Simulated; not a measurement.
Molecular dynamics of TaH2BrCl2OF2 (part 1 of 5)

TaH2BrCl2OF2, computed with RKS PBE/def2-SVP.

It belongs to a series of runs on one base structure; here: dynamics from the highest image of the converged band. Figures and captions count atoms from 1; the log counts them from 0 in places.

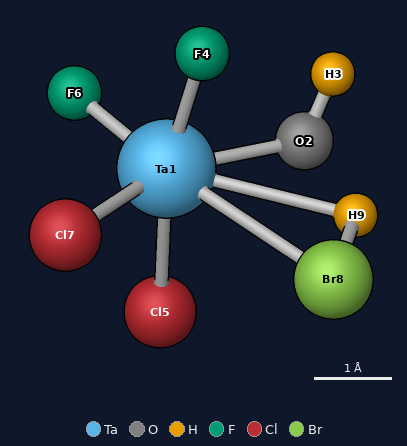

Figure 1. The input geometry (ball-and-stick view, seen at a tilt; atoms are numbered from 1 in the order of the input). Sticks mark near contacts.

Input file:
```yaml
crystal:
  periodic: [false, false, false]
  atoms:
    - { symbol: Ta, position_ang: [0.036484, -0.135847, -0.160078] }
    - { symbol: O, position_ang: [2.055218, -0.03932, -0.165183] }
    - { symbol: H, position_ang: [2.459708, -0.030426, 0.728634] }
    - { symbol: F, position_ang: [0.330911, -0.609494, 1.665221] }
    - { symbol: Cl, position_ang: [0.151134, 0.293646, -2.450692] }
    - { symbol: F, position_ang: [-0.541955, 1.574722, 0.2972] }
    - { symbol: Cl, position_ang: [-1.937215, -1.350897, -0.238865] }
    - { symbol: Br, position_ang: [1.290294, -2.775953, -0.848825] }
    - { symbol: H, position_ang: [2.148319, -1.527231, -0.615614] }
basis:
  gaussian: { orbitals: def2-SVP }
hamiltonian:
  xc: pbe
md:
  timestep: 0.5
  n_steps: 200
  ensemble: nve
  temperature: 100.0
  initial_velocities: maxwell_boltzmann
  seed: 3158
```

Machine: 4 threads of Arm Neoverse V2, 24 GiB of memory available, shared host.

Run as:
```bash
dft run input.yaml --threads 4 --pin off --max-ram 5120MiB --backend cpu --events-out ev --progress --plain --runs-dir out
```

Log:
```
Engine: dft, aarch64-unknown-linux-gnu
Functional definition: PBE
  parameter kappa = 0.804
  parameter beta = 0.06672455060314922
  exchange = pbe_x(kappa = kappa, mu = beta*pi^2/3)
  correlation = pbe_c(beta = beta)
1594 factors; their error is unknown
mean field evaluation 1: about -104106.7710 eV, gradient 7.3e1 eV
mean field evaluation 2: about -103887.1244 eV, gradient 3.0e2 eV
mean field evaluation 4: about -104114.4200 eV, gradient 3.1e1 eV
mean field evaluation 8: about -104116.2838 eV, gradient 4.2e-1 eV
mean field evaluation 16: about -104116.1610 eV, gradient 6.9e-3 eV
mean field -104116.16099902 eV, -3826.1983442455 hartree, gradient 6.9e-5 eV, S^2 0.000000; 0 other end points of the search recorded, 0 dependent functions left out
the calculation of the forces begins
reference -104116.16106368 eV, -3826.1983466214 hartree; 55, 55 occupied and 97, 97 virtual orbitals, 1594 factors
md step     0: t =     0.00 fs  T =   100.0 K  F+E_penalty+E_count = -104116.16099902 eV  E_kin = 0.090482 eV  conserved = -104116.07051702 eV  (32 SCF iters)
these checks for a lower state are left out or cut short: starts, cluster_reference, orbital_swaps, neighbouring_geometries, increment
1594 factors; their error is unknown
mean field -104116.15904005 eV, -3826.1982722547 hartree, gradient 1.8e-5 eV, S^2 0.000000; 0 other end points of the search recorded, 0 dependent functions left out
the calculation of the forces begins
reference -104116.15910471 eV, -3826.1982746308 hartree; 55, 55 occupied and 97, 97 virtual orbitals, 1594 factors
md step     1: t =     0.50 fs  T =    97.9 K  F+E_penalty+E_count = -104116.15904005 eV  E_kin = 0.088576 eV  conserved = -104116.07046411 eV  (32 SCF iters)
[... from here on the SCF iterations and repeated set-up lines of each step are left out, up to the last step ...]
md step     2: t =     1.00 fs  T =    93.0 K  F+E_penalty+E_count = -104116.15452842 eV  E_kin = 0.084171 eV  conserved = -104116.07035779 eV  (32 SCF iters)
md step     3: t =     1.50 fs  T =    87.2 K  F+E_penalty+E_count = -104116.14910940 eV  E_kin = 0.078865 eV  conserved = -104116.07024455 eV  (33 SCF iters)
md step     4: t =     2.00 fs  T =    82.2 K  F+E_penalty+E_count = -104116.14455615 eV  E_kin = 0.074390 eV  conserved = -104116.07016573 eV  (32 SCF iters)
md step     5: t =     2.50 fs  T =    79.5 K  F+E_penalty+E_count = -104116.14211425 eV  E_kin = 0.071968 eV  conserved = -104116.07014595 eV  (33 SCF iters)
md step     6: t =     3.00 fs  T =    79.5 K  F+E_penalty+E_count = -104116.14209951 eV  E_kin = 0.071909 eV  conserved = -104116.07019038 eV  (33 SCF iters)
md step     7: t =     3.50 fs  T =    81.3 K  F+E_penalty+E_count = -104116.14381658 eV  E_kin = 0.073533 eV  conserved = -104116.07028328 eV  (33 SCF iters)
md step     8: t =     4.00 fs  T =    83.4 K  F+E_penalty+E_count = -104116.14581349 eV  E_kin = 0.075423 eV  conserved = -104116.07039045 eV  (32 SCF iters)
md step     9: t =     4.50 fs  T =    84.0 K  F+E_penalty+E_count = -104116.14643263 eV  E_kin = 0.075966 eV  conserved = -104116.07046627 eV  (33 SCF iters)
md step    10: t =     5.00 fs  T =    81.9 K  F+E_penalty+E_count = -104116.14453129 eV  E_kin = 0.074062 eV  conserved = -104116.07046945 eV  (32 SCF iters)
md step    11: t =     5.50 fs  T =    77.1 K  F+E_penalty+E_count = -104116.14010901 eV  E_kin = 0.069722 eV  conserved = -104116.07038704 eV  (33 SCF iters)
md step    12: t =     6.00 fs  T =    71.0 K  F+E_penalty+E_count = -104116.13447822 eV  E_kin = 0.064226 eV  conserved = -104116.07025267 eV  (32 SCF iters)
md step    13: t =     6.50 fs  T =    65.9 K  F+E_penalty+E_count = -104116.12972241 eV  E_kin = 0.059584 eV  conserved = -104116.07013864 eV  (32 SCF iters)
md step    14: t =     7.00 fs  T =    63.5 K  F+E_penalty+E_count = -104116.12758889 eV  E_kin = 0.057474 eV  conserved = -104116.07011448 eV  (32 SCF iters)
md step    15: t =     7.50 fs  T =    64.4 K  F+E_penalty+E_count = -104116.12844550 eV  E_kin = 0.058248 eV  conserved = -104116.07019730 eV  (33 SCF iters)
md step    16: t =     8.00 fs  T =    67.1 K  F+E_penalty+E_count = -104116.13102245 eV  E_kin = 0.060683 eV  conserved = -104116.07033900 eV  (33 SCF iters)
md step    17: t =     8.50 fs  T =    69.3 K  F+E_penalty+E_count = -104116.13313371 eV  E_kin = 0.062673 eV  conserved = -104116.07046079 eV  (33 SCF iters)
md step    18: t =     9.00 fs  T =    68.9 K  F+E_penalty+E_count = -104116.13287123 eV  E_kin = 0.062367 eV  conserved = -104116.07050376 eV  (33 SCF iters)
md step    19: t =     9.50 fs  T =    65.3 K  F+E_penalty+E_count = -104116.12951638 eV  E_kin = 0.059059 eV  conserved = -104116.07045714 eV  (33 SCF iters)
md step    20: t =    10.00 fs  T =    59.0 K  F+E_penalty+E_count = -104116.12373974 eV  E_kin = 0.053389 eV  conserved = -104116.07035072 eV  (33 SCF iters)
md step    21: t =    10.50 fs  T =    51.9 K  F+E_penalty+E_count = -104116.11716541 eV  E_kin = 0.046934 eV  conserved = -104116.07023167 eV  (33 SCF iters)
md step    22: t =    11.00 fs  T =    45.9 K  F+E_penalty+E_count = -104116.11164102 eV  E_kin = 0.041497 eV  conserved = -104116.07014368 eV  (34 SCF iters)
md step    23: t =    11.50 fs  T =    42.5 K  F+E_penalty+E_count = -104116.10854623 eV  E_kin = 0.038432 eV  conserved = -104116.07011440 eV  (33 SCF iters)
md step    24: t =    12.00 fs  T =    42.2 K  F+E_penalty+E_count = -104116.10834287 eV  E_kin = 0.038191 eV  conserved = -104116.07015157 eV  (33 SCF iters)
md step    25: t =    12.50 fs  T =    44.4 K  F+E_penalty+E_count = -104116.11044892 eV  E_kin = 0.040207 eV  conserved = -104116.07024213 eV  (33 SCF iters)
md step    26: t =    13.00 fs  T =    47.6 K  F+E_penalty+E_count = -104116.11345366 eV  E_kin = 0.043100 eV  conserved = -104116.07035327 eV  (34 SCF iters)
md step    27: t =    13.50 fs  T =    50.0 K  F+E_penalty+E_count = -104116.11564418 eV  E_kin = 0.045204 eV  conserved = -104116.07043971 eV  (33 SCF iters)
md step    28: t =    14.00 fs  T =    50.0 K  F+E_penalty+E_count = -104116.11572457 eV  E_kin = 0.045267 eV  conserved = -104116.07045764 eV  (33 SCF iters)
md step    29: t =    14.50 fs  T =    47.6 K  F+E_penalty+E_count = -104116.11348245 eV  E_kin = 0.043094 eV  conserved = -104116.07038889 eV  (33 SCF iters)
md step    30: t =    15.00 fs  T =    44.0 K  F+E_penalty+E_count = -104116.11003845 eV  E_kin = 0.039777 eV  conserved = -104116.07026118 eV  (33 SCF iters)
md step    31: t =    15.50 fs  T =    41.2 K  F+E_penalty+E_count = -104116.10739073 eV  E_kin = 0.037246 eV  conserved = -104116.07014435 eV  (33 SCF iters)
md step    32: t =    16.00 fs  T =    41.1 K  F+E_penalty+E_count = -104116.10734036 eV  E_kin = 0.037229 eV  conserved = -104116.07011158 eV  (33 SCF iters)
md step    33: t =    16.50 fs  T =    44.4 K  F+E_penalty+E_count = -104116.11038908 eV  E_kin = 0.040201 eV  conserved = -104116.07018816 eV  (32 SCF iters)
md step    34: t =    17.00 fs  T =    49.8 K  F+E_penalty+E_count = -104116.11536353 eV  E_kin = 0.045032 eV  conserved = -104116.07033141 eV  (33 SCF iters)
md step    35: t =    17.50 fs  T =    54.8 K  F+E_penalty+E_count = -104116.12005491 eV  E_kin = 0.049594 eV  conserved = -104116.07046139 eV  (33 SCF iters)
md step    36: t =    18.00 fs  T =    57.4 K  F+E_penalty+E_count = -104116.12242778 eV  E_kin = 0.051914 eV  conserved = -104116.07051393 eV  (33 SCF iters)
md step    37: t =    18.50 fs  T =    56.5 K  F+E_penalty+E_count = -104116.12161697 eV  E_kin = 0.051145 eV  conserved = -104116.07047207 eV  (34 SCF iters)
md step    38: t =    19.00 fs  T =    52.9 K  F+E_penalty+E_count = -104116.11821812 eV  E_kin = 0.047855 eV  conserved = -104116.07036342 eV  (33 SCF iters)
md step    39: t =    19.50 fs  T =    48.2 K  F+E_penalty+E_count = -104116.11388829 eV  E_kin = 0.043652 eV  conserved = -104116.07023660 eV  (34 SCF iters)
md step    40: t =    20.00 fs  T =    44.7 K  F+E_penalty+E_count = -104116.11059387 eV  E_kin = 0.040455 eV  conserved = -104116.07013928 eV  (34 SCF iters)
md step    41: t =    20.50 fs  T =    43.9 K  F+E_penalty+E_count = -104116.10985876 eV  E_kin = 0.039755 eV  conserved = -104116.07010340 eV  (33 SCF iters)
md step    42: t =    21.00 fs  T =    46.5 K  F+E_penalty+E_count = -104116.11224702 eV  E_kin = 0.042107 eV  conserved = -104116.07014000 eV  (33 SCF iters)
md step    43: t =    21.50 fs  T =    51.9 K  F+E_penalty+E_count = -104116.11718407 eV  E_kin = 0.046946 eV  conserved = -104116.07023759 eV  (33 SCF iters)
md step    44: t =    22.00 fs  T =    58.3 K  F+E_penalty+E_count = -104116.12314744 eV  E_kin = 0.052785 eV  conserved = -104116.07036264 eV  (34 SCF iters)
md step    45: t =    22.50 fs  T =    63.8 K  F+E_penalty+E_count = -104116.12820374 eV  E_kin = 0.057737 eV  conserved = -104116.07046678 eV  (33 SCF iters)
md step    46: t =    23.00 fs  T =    66.6 K  F+E_penalty+E_count = -104116.13077370 eV  E_kin = 0.060272 eV  conserved = -104116.07050175 eV  (34 SCF iters)
md step    47: t =    23.50 fs  T =    66.2 K  F+E_penalty+E_count = -104116.13037102 eV  E_kin = 0.059927 eV  conserved = -104116.07044413 eV  (33 SCF iters)
md step    48: t =    24.00 fs  T =    63.7 K  F+E_penalty+E_count = -104116.12793415 eV  E_kin = 0.057617 eV  conserved = -104116.07031764 eV  (33 SCF iters)
md step    49: t =    24.50 fs  T =    61.1 K  F+E_penalty+E_count = -104116.12543247 eV  E_kin = 0.055241 eV  conserved = -104116.07019144 eV  (33 SCF iters)
md step    50: t =    25.00 fs  T =    60.4 K  F+E_penalty+E_count = -104116.12480249 eV  E_kin = 0.054660 eV  conserved = -104116.07014201 eV  (33 SCF iters)
md step    51: t =    25.50 fs  T =    62.6 K  F+E_penalty+E_count = -104116.12679704 eV  E_kin = 0.056597 eV  conserved = -104116.07019999 eV  (33 SCF iters)
md step    52: t =    26.00 fs  T =    66.5 K  F+E_penalty+E_count = -104116.13052892 eV  E_kin = 0.060202 eV  conserved = -104116.07032730 eV  (32 SCF iters)
md step    53: t =    26.50 fs  T =    70.3 K  F+E_penalty+E_count = -104116.13404041 eV  E_kin = 0.063594 eV  conserved = -104116.07044603 eV  (33 SCF iters)
md step    54: t =    27.00 fs  T =    71.8 K  F+E_penalty+E_count = -104116.13547651 eV  E_kin = 0.064984 eV  conserved = -104116.07049232 eV  (33 SCF iters)
md step    55: t =    27.50 fs  T =    70.3 K  F+E_penalty+E_count = -104116.13407371 eV  E_kin = 0.063625 eV  conserved = -104116.07044918 eV  (32 SCF iters)
md step    56: t =    28.00 fs  T =    66.4 K  F+E_penalty+E_count = -104116.13045090 eV  E_kin = 0.060107 eV  conserved = -104116.07034394 eV  (33 SCF iters)
md step    57: t =    28.50 fs  T =    61.9 K  F+E_penalty+E_count = -104116.12621345 eV  E_kin = 0.055989 eV  conserved = -104116.07022492 eV  (34 SCF iters)
md step    58: t =    29.00 fs  T =    58.7 K  F+E_penalty+E_count = -104116.12320954 eV  E_kin = 0.053071 eV  conserved = -104116.07013834 eV  (34 SCF iters)
md step    59: t =    29.50 fs  T =    58.2 K  F+E_penalty+E_count = -104116.12279872 eV  E_kin = 0.052685 eV  conserved = -104116.07011391 eV  (33 SCF iters)
md step    60: t =    30.00 fs  T =    61.0 K  F+E_penalty+E_count = -104116.12536532 eV  E_kin = 0.055205 eV  conserved = -104116.07016082 eV  (33 SCF iters)
md step    61: t =    30.50 fs  T =    66.2 K  F+E_penalty+E_count = -104116.13017145 eV  E_kin = 0.059906 eV  conserved = -104116.07026584 eV  (33 SCF iters)
md step    62: t =    31.00 fs  T =    72.0 K  F+E_penalty+E_count = -104116.13557510 eV  E_kin = 0.065181 eV  conserved = -104116.07039446 eV  (33 SCF iters)
md step    63: t =    31.50 fs  T =    76.4 K  F+E_penalty+E_count = -104116.13958445 eV  E_kin = 0.069087 eV  conserved = -104116.07049782 eV  (33 SCF iters)
md step    64: t =    32.00 fs  T =    77.5 K  F+E_penalty+E_count = -104116.14063225 eV  E_kin = 0.070105 eV  conserved = -104116.07052739 eV  (34 SCF iters)
md step    65: t =    32.50 fs  T =    75.0 K  F+E_penalty+E_count = -104116.13831963 eV  E_kin = 0.067860 eV  conserved = -104116.07045970 eV  (33 SCF iters)
md step    66: t =    33.00 fs  T =    70.1 K  F+E_penalty+E_count = -104116.13374876 eV  E_kin = 0.063430 eV  conserved = -104116.07031901 eV  (34 SCF iters)
md step    67: t =    33.50 fs  T =    65.1 K  F+E_penalty+E_count = -104116.12911933 eV  E_kin = 0.058943 eV  conserved = -104116.07017609 eV  (33 SCF iters)
md step    68: t =    34.00 fs  T =    62.5 K  F+E_penalty+E_count = -104116.12663669 eV  E_kin = 0.056526 eV  conserved = -104116.07011069 eV  (33 SCF iters)
md step    69: t =    34.50 fs  T =    63.2 K  F+E_penalty+E_count = -104116.12731247 eV  E_kin = 0.057156 eV  conserved = -104116.07015668 eV  (33 SCF iters)
md step    70: t =    35.00 fs  T =    66.5 K  F+E_penalty+E_count = -104116.13045528 eV  E_kin = 0.060177 eV  conserved = -104116.07027838 eV  (33 SCF iters)
md step    71: t =    35.50 fs  T =    70.5 K  F+E_penalty+E_count = -104116.13419988 eV  E_kin = 0.063801 eV  conserved = -104116.07039926 eV  (34 SCF iters)
md step    72: t =    36.00 fs  T =    73.2 K  F+E_penalty+E_count = -104116.13666136 eV  E_kin = 0.066206 eV  conserved = -104116.07045508 eV  (34 SCF iters)
md step    73: t =    36.50 fs  T =    73.5 K  F+E_penalty+E_count = -104116.13692710 eV  E_kin = 0.066499 eV  conserved = -104116.07042768 eV  (33 SCF iters)
md step    74: t =    37.00 fs  T =    71.9 K  F+E_penalty+E_count = -104116.13536798 eV  E_kin = 0.065026 eV  conserved = -104116.07034198 eV  (33 SCF iters)
md step    75: t =    37.50 fs  T =    69.7 K  F+E_penalty+E_count = -104116.13328053 eV  E_kin = 0.063038 eV  conserved = -104116.07024296 eV  (33 SCF iters)
md step    76: t =    38.00 fs  T =    68.5 K  F+E_penalty+E_count = -104116.13219590 eV  E_kin = 0.062023 eV  conserved = -104116.07017263 eV  (33 SCF iters)
md step    77: t =    38.50 fs  T =    69.7 K  F+E_penalty+E_count = -104116.13321056 eV  E_kin = 0.063053 eV  conserved = -104116.07015794 eV  (33 SCF iters)
md step    78: t =    39.00 fs  T =    73.3 K  F+E_penalty+E_count = -104116.13655226 eV  E_kin = 0.066347 eV  conserved = -104116.07020547 eV  (34 SCF iters)
md step    79: t =    39.50 fs  T =    78.7 K  F+E_penalty+E_count = -104116.14146980 eV  E_kin = 0.071168 eV  conserved = -104116.07030164 eV  (34 SCF iters)
md step    80: t =    40.00 fs  T =    84.0 K  F+E_penalty+E_count = -104116.14645647 eV  E_kin = 0.076043 eV  conserved = -104116.07041355 eV  (33 SCF iters)
md step    81: t =    40.50 fs  T =    87.6 K  F+E_penalty+E_count = -104116.14977813 eV  E_kin = 0.079282 eV  conserved = -104116.07049590 eV  (33 SCF iters)
md step    82: t =    41.00 fs  T =    88.1 K  F+E_penalty+E_count = -104116.15019299 eV  E_kin = 0.079688 eV  conserved = -104116.07050468 eV  (34 SCF iters)
md step    83: t =    41.50 fs  T =    85.3 K  F+E_penalty+E_count = -104116.14762463 eV  E_kin = 0.077204 eV  conserved = -104116.07042102 eV  (34 SCF iters)
md step    84: t =    42.00 fs  T =    80.8 K  F+E_penalty+E_count = -104116.14342403 eV  E_kin = 0.073152 eV  conserved = -104116.07027233 eV  (33 SCF iters)
md step    85: t =    42.50 fs  T =    77.1 K  F+E_penalty+E_count = -104116.13991514 eV  E_kin = 0.069784 eV  conserved = -104116.07013083 eV  (33 SCF iters)
md step    86: t =    43.00 fs  T =    76.5 K  F+E_penalty+E_count = -104116.13928092 eV  E_kin = 0.069206 eV  conserved = -104116.07007539 eV  (32 SCF iters)
md step    87: t =    43.50 fs  T =    79.8 K  F+E_penalty+E_count = -104116.14237266 eV  E_kin = 0.072234 eV  conserved = -104116.07013820 eV  (34 SCF iters)
md step    88: t =    44.00 fs  T =    86.1 K  F+E_penalty+E_count = -104116.14822784 eV  E_kin = 0.077947 eV  conserved = -104116.07028109 eV  (34 SCF iters)
md step    89: t =    44.50 fs  T =    93.1 K  F+E_penalty+E_count = -104116.15463967 eV  E_kin = 0.084216 eV  conserved = -104116.07042417 eV  (34 SCF iters)
md step    90: t =    45.00 fs  T =    98.2 K  F+E_penalty+E_count = -104116.15936378 eV  E_kin = 0.088864 eV  conserved = -104116.07049946 eV  (34 SCF iters)
md step    91: t =    45.50 fs  T =   100.2 K  F+E_penalty+E_count = -104116.16117143 eV  E_kin = 0.090686 eV  conserved = -104116.07048505 eV  (34 SCF iters)
md step    92: t =    46.00 fs  T =    99.3 K  F+E_penalty+E_count = -104116.16022042 eV  E_kin = 0.089817 eV  conserved = -104116.07040329 eV  (34 SCF iters)
md step    93: t =    46.50 fs  T =    96.6 K  F+E_penalty+E_count = -104116.15773940 eV  E_kin = 0.087441 eV  conserved = -104116.07029831 eV  (33 SCF iters)
md step    94: t =    47.00 fs  T =    94.1 K  F+E_penalty+E_count = -104116.15535100 eV  E_kin = 0.085138 eV  conserved = -104116.07021316 eV  (34 SCF iters)
md step    95: t =    47.50 fs  T =    93.1 K  F+E_penalty+E_count = -104116.15438696 eV  E_kin = 0.084210 eV  conserved = -104116.07017742 eV  (34 SCF iters)
md step    96: t =    48.00 fs  T =    94.2 K  F+E_penalty+E_count = -104116.15541315 eV  E_kin = 0.085212 eV  conserved = -104116.07020117 eV  (33 SCF iters)
md step    97: t =    48.50 fs  T =    97.0 K  F+E_penalty+E_count = -104116.15806085 eV  E_kin = 0.087786 eV  conserved = -104116.07027526 eV  (34 SCF iters)
md step    98: t =    49.00 fs  T =   100.4 K  F+E_penalty+E_count = -104116.16118022 eV  E_kin = 0.090809 eV  conserved = -104116.07037123 eV  (33 SCF iters)
md step    99: t =    49.50 fs  T =   102.6 K  F+E_penalty+E_count = -104116.16329719 eV  E_kin = 0.092850 eV  conserved = -104116.07044733 eV  (34 SCF iters)
md step   100: t =    50.00 fs  T =   102.6 K  F+E_penalty+E_count = -104116.16327528 eV  E_kin = 0.092814 eV  conserved = -104116.07046165 eV  (34 SCF iters)
md step   101: t =    50.50 fs  T =   100.1 K  F+E_penalty+E_count = -104116.16095906 eV  E_kin = 0.090565 eV  conserved = -104116.07039410 eV  (34 SCF iters)
md step   102: t =    51.00 fs  T =    96.4 K  F+E_penalty+E_count = -104116.15745254 eV  E_kin = 0.087184 eV  conserved = -104116.07026896 eV  (34 SCF iters)
md step   103: t =    51.50 fs  T =    93.5 K  F+E_penalty+E_count = -104116.15472002 eV  E_kin = 0.084567 eV  conserved = -104116.07015264 eV  (33 SCF iters)
md step   104: t =    52.00 fs  T =    93.3 K  F+E_penalty+E_count = -104116.15455546 eV  E_kin = 0.084436 eV  conserved = -104116.07011897 eV  (33 SCF iters)
md step   105: t =    52.50 fs  T =    96.5 K  F+E_penalty+E_count = -104116.15747017 eV  E_kin = 0.087274 eV  conserved = -104116.07019656 eV  (34 SCF iters)
md step   106: t =    53.00 fs  T =   101.6 K  F+E_penalty+E_count = -104116.16227088 eV  E_kin = 0.091926 eV  conserved = -104116.07034467 eV  (33 SCF iters)
md step   107: t =    53.50 fs  T =   106.3 K  F+E_penalty+E_count = -104116.16667157 eV  E_kin = 0.096190 eV  conserved = -104116.07048171 eV  (34 SCF iters)
md step   108: t =    54.00 fs  T =   108.3 K  F+E_penalty+E_count = -104116.16852647 eV  E_kin = 0.097987 eV  conserved = -104116.07053955 eV  (34 SCF iters)
md step   109: t =    54.50 fs  T =   106.5 K  F+E_penalty+E_count = -104116.16688520 eV  E_kin = 0.096387 eV  conserved = -104116.07049835 eV  (33 SCF iters)
md step   110: t =    55.00 fs  T =   101.6 K  F+E_penalty+E_count = -104116.16233007 eV  E_kin = 0.091945 eV  conserved = -104116.07038505 eV  (34 SCF iters)
md step   111: t =    55.50 fs  T =    95.4 K  F+E_penalty+E_count = -104116.15658875 eV  E_kin = 0.086339 eV  conserved = -104116.07024993 eV  (34 SCF iters)
md step   112: t =    56.00 fs  T =    90.2 K  F+E_penalty+E_count = -104116.15176138 eV  E_kin = 0.081619 eV  conserved = -104116.07014212 eV  (33 SCF iters)
```

The PBE/def2-SVP dynamics run behind this (9 atoms in its input) took 7.6 min of wall time on 4 threads of Arm Neoverse V2. The machine was shared with other jobs. The program was a development build.
